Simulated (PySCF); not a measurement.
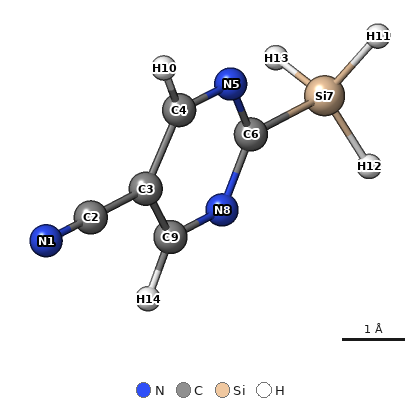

Fig. 1: The input geometry (ball-and-stick view, seen at a tilt; atoms are numbered from 1 in the order of the input).

# NMR shielding calculation of C$_{5}$H$_{5}$N$_{3}$Si

The run: NMR shielding calculation of C$_{5}$H$_{5}$N$_{3}$Si, SMILES N#Cc1cnc([SiH3])nc1. Method and program: GIAO PBE0/pcSseg-1 NMR shielding, non-relativistic, gas phase (PySCF 2.14.0).

The geometry comes from this level: GFN2-xTB. Figures and captions count atoms from 1; the log counts them from 0 in places.

The input:
```
{"job": {"xc": "PBE0", "basis": "pcSseg-1", "kind": "nmr", "pop": false}, "charge": 0, "multiplicity": 1}
N     -3.701786     0.402652    -2.161994
C     -2.715945     0.295891    -1.586593
C     -1.504494     0.164205    -0.879478
C     -1.269876     0.830392     0.329826
N     -0.138062     0.696666     0.985907
C      0.800117    -0.095675     0.473822
Si     2.435128    -0.269053     1.422155
N      0.669424    -0.763322    -0.669607
C     -0.455720    -0.641983    -1.339345
H     -2.017133     1.480045     0.769191
H      2.134573    -0.082104     2.838589
H      2.964750    -1.597691     1.128916
H      3.334912     0.776238     0.932687
H     -0.536566    -1.196734    -2.266243
```

The first line tells a small driver script what to run in PySCF; the rest is the geometry in Å.

Hardware: 1 CPU thread, shared host.

Run as:
```bash
OMP_NUM_THREADS=1 python <driver script> task.json out
```

What the program printed:
```
coarse grid: 13344 points
cycle   1  E = -646.5462777082  dE =  1.604e+00  |g| = 5.055e-01  |ddm| = 3.892e+00
cycle   2  E = -646.3519359258  dE =  1.943e-01  |g| = 1.070e+00  |ddm| = 1.789e+00
cycle   3  E = -646.6055775254  dE = -2.536e-01  |g| = 1.208e-01  |ddm| = 1.172e+00
cycle   4  E = -646.6077178779  dE = -2.140e-03  |g| = 6.868e-02  |ddm| = 1.317e-01
cycle   5  E = -646.6087271057  dE = -1.009e-03  |g| = 8.929e-03  |ddm| = 5.544e-02
cycle   6  E = -646.6087410043  dE = -1.390e-05  |g| = 2.985e-03  |ddm| = 1.020e-02
cycle   7  E = -646.6087431329  dE = -2.129e-06  |g| = 9.519e-04  |ddm| = 4.351e-03
final grid: 127808 points
cycle   8  E = -646.6570059728  dE = -2.962e-05  |g| = 5.128e-03  |ddm| = 3.181e-02
cycle   9  E = -646.6570051430  dE =  8.298e-07  |g| = 5.732e-03  |ddm| = 1.184e-02
cycle  10  E = -646.6570119280  dE = -6.785e-06  |g| = 1.375e-03  |ddm| = 5.839e-03
cycle  11  E = -646.6570122911  dE = -3.631e-07  |g| = 5.382e-04  |ddm| = 1.478e-03
cycle  12  E = -646.6570123508  dE = -5.970e-08  |g| = 1.538e-04  |ddm| = 5.260e-04
cycle  13  E = -646.6570123555  dE = -4.751e-09  |g| = 4.192e-05  |ddm| = 1.396e-04
cycle  14  E = -646.6570123559  dE = -3.763e-10  |g| = 1.478e-05  |ddm| = 5.659e-05
```

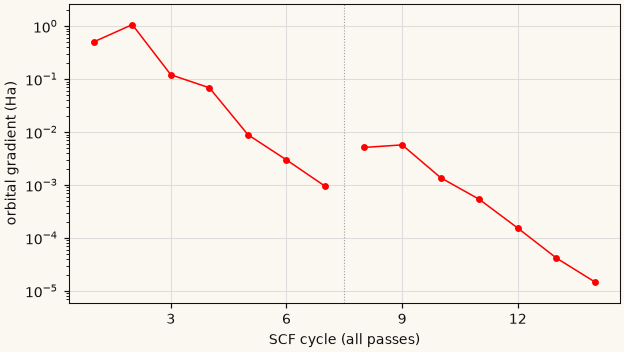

Fig. 2: Convergence of the self-consistent field: orbital gradient against the SCF cycle. The dotted line marks the change from a coarse to the final integration grid. The first 7 cycles use a coarse grid, the final grid takes over at cycle 8, and the field converges after 14 cycles in all.

```
converged SCF energy = -646.6570123559

GIAO shielding tensors (ppm)
atom      isotropic    diamagn.    paramagn.     s11        s22        s33       span
  0 N      -67.758     340.474    -408.232   -221.132   -203.340    221.198    442.330
  1 C       66.104     257.547    -191.443    -51.189    -42.074    291.574    342.763
  2 C       74.344     265.424    -191.080    -39.976     87.568    175.439    215.415
  3 C       22.166     246.302    -224.135    -92.100     10.634    147.965    240.065
  4 N      -85.382     331.781    -417.162   -366.988   -187.537    298.380    665.368
  5 C        1.404     254.137    -252.734    -65.315    -58.707    128.233    193.548
  6 Si     418.458     879.419    -460.961    376.875    427.109    451.391     74.516
  7 N      -85.396     331.796    -417.192   -366.955   -187.588    298.355    665.310
  8 C       22.172     246.293    -224.120    -92.092     10.644    147.966    240.058
  9 H       22.553      30.018      -7.466     18.654     21.088     27.916      9.262
 10 H       27.046      27.861      -0.814     23.398     26.081     31.660      8.262
 11 H       27.045      27.861      -0.816     23.398     26.081     31.654      8.256
 12 H       26.961      27.718      -0.758     24.666     24.920     31.296      6.630
 13 H       22.553      30.018      -7.465     18.655     21.088     27.917      9.263
```

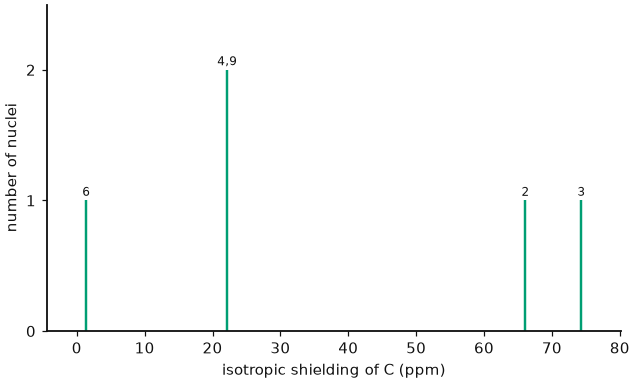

Fig. 3: Isotropic shieldings of the carbon nuclei in this fixed geometry, labelled by atom number; shielding grows to the right, so chemical shift grows to the left. The least shielded is C6 (1.4 ppm), the most shielded C3 (74.3 ppm).

Key numbers:

| quantity | value |
| --- | --- |
| outcome | converged |
| total energy | −646.657012 hartree |
| HOMO | −7.96 eV |
| LUMO | −2.50 eV |
| dipole moment | 2.24 D |
| isotropic shielding, N | −85.4 to −67.8 ppm |
| isotropic shielding, C | 1.4 to 74.3 ppm |
| isotropic shielding, Si | 418.5 ppm |
| isotropic shielding, H | 22.6 to 27.0 ppm |
| wall time | 16 s |
| peak memory | 0.87 GiB |

Hardware: one thread of AMD EPYC 9R45. The machine was shared with other jobs.
